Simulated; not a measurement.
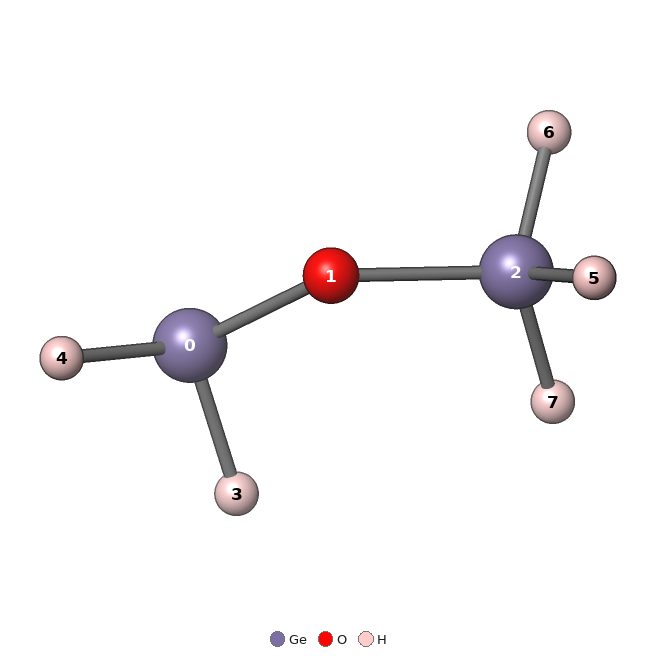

Starting geometry of the run. Atoms are numbered from 0, in the order of the input.

Input:

```yaml
crystal:
  periodic: [false, false, false]
  atoms:
    - {symbol: Ge, position_ang: [-0.584602, 1.374314, -1.069971]}
    - {symbol: O, position_ang: [0.299275, 0.690197, 0.308633]}
    - {symbol: Ge, position_ang: [0.716001, -1.014034, 0.602004]}
    - {symbol: H, position_ang: [-1.830912, 0.481710, -1.344131]}
    - {symbol: H, position_ang: [-0.990575, 2.799436, -0.619015]}
    - {symbol: H, position_ang: [0.767515, -1.176755, 2.126371]}
    - {symbol: H, position_ang: [2.085376, -1.301142, -0.036050]}
    - {symbol: H, position_ang: [-0.369880, -1.910827, -0.023640]}
basis:
  gaussian: {orbitals: "6-31G*"}
magnetization: {spin_polarized: true, initial_magnetization: 1}
hamiltonian: {xc: {name: r2SCAN}, dispersion: d3bjatm}
md: {timestep: 1 fs, n_steps: 30, ensemble: nvt_langevin, temperature: 500, initial_velocities: maxwell_boltzmann, friction: 0.01, seed: 49}
```

It was started with:

```sh
dft run in.yaml --threads 4 --pin off --events-out ev --progress --plain --max-ram 10444MiB
```

What the program printed (its end):

```
mean field -115146.72733608 eV, -4231.5641803461 hartree, gradient 4.3e-5 eV, S^2 0.752355; 1 other end points of the search recorded, 0 dependent functions left out
the calculation of the forces begins
reference -115146.72735293 eV, -4231.5641809652 hartree; 39, 38 occupied and 56, 57 virtual orbitals, 1085 factors
md step    30: t =    30.00 fs  T =   469.9 K  F+E_penalty+E_count = -115146.76724374 eV  E_kin = 0.485925 eV  (33 SCF iters)
Total energy: -115146.76726059 eV, -4231.5656475445 hartree
Atom 0 at    -0.521550     1.407387    -1.077602 Å, force     0.477186    -0.189251     0.694255 eV/Å
Atom 1 at     0.276381     0.653298     0.369386 Å, force    -0.039694    -0.299452    -0.393945 eV/Å
Atom 2 at     0.671228    -1.088220     0.542563 Å, force     1.999948     0.045285    -0.532226 eV/Å
Atom 3 at    -1.427157     0.306659    -1.732361 Å, force    -0.176101     0.173407     0.069738 eV/Å
Atom 4 at    -1.161335     2.532131    -0.219008 Å, force    -0.395489     0.153807    -0.424486 eV/Å
Atom 5 at     1.311594    -1.162245     1.949193 Å, force    -0.416775    -0.135967     0.008170 eV/Å
Atom 6 at     1.923322    -1.532329    -0.422961 Å, force    -1.043258     0.407961     0.494600 eV/Å
Atom 7 at    -0.506499    -1.992545     0.226846 Å, force    -0.405816    -0.155791     0.083893 eV/Å
Dipole moment:    -0.181215    -0.142744    -0.162028 e Å
```

The run converged.

Cost: the run behind this (8 atoms in its input) took 77 s of wall time on 4 threads of Arm Neoverse V2. The host was shared, so the time is rough. The program was a development build.
